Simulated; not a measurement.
```xyz
12

Al   -1.0492    1.2435    0.6933
N     0.1382   -0.0897   -0.2725
C     0.6752   -1.1881    0.5035
C     0.4099    0.0166   -1.5009
H    -1.3780    2.2259   -0.5334
H    -2.2113    0.2598    1.1993
H    -0.0254    1.7605    1.8153
H     1.3011   -1.8485   -0.1014
H     1.2551   -0.7765    1.3315
H    -0.1572   -1.7492    0.9320
H    -0.0079    0.8515   -2.0566
H     1.0496   -0.7059   -2.0102
```

The product side of a reaction path; geometry: PBE0-D4/def2-TZVP.

Theory: RKS PBE0-D4/def2-TZVPP.

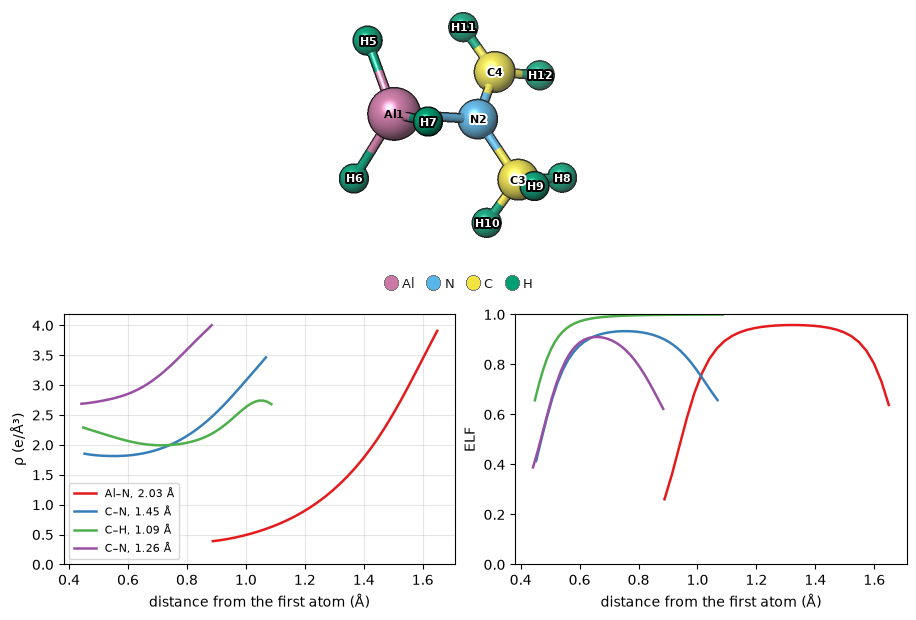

C2H8AlN. Electron density and ELF along straight lines between neighbouring atoms. The curves leave out the atomic cores. The structure is drawn too.

**Compare the contacts.**

Al–N (2.03 Å): ρ is about 0.51 e/Å³ halfway; the ELF peaks at about 0.95 in the valence shell of N, 0.7 Å from its nucleus, and is about 0.75 at the midpoint.
C–N (1.45 Å): ρ at the midpoint is about 2 e/Å³; the ELF peaks at about 0.95 between the atoms: a shared electron pair.
C–H (1.09 Å): ρ at the midpoint is about 2.1 e/Å³; the ELF climbs to about 1 towards the hydrogen, as it does in any bond to H: an ordinary covalent bond to hydrogen.
C–N (1.26 Å): the density is about 2.9 e/Å³ at the midpoint; the ELF peaks at about 0.90 between the atoms (a multiple bond).

A run of the PBE0-D4/def2-TZVPP calculation behind this (12 atoms in its input) took 2.1 s of wall time on 4 threads of Arm Neoverse V2. The command was `dft run in.yaml --threads 4 --pin off --events-out ev --progress --plain --max-ram 9574MiB`. The host was shared, and the program was a development build.
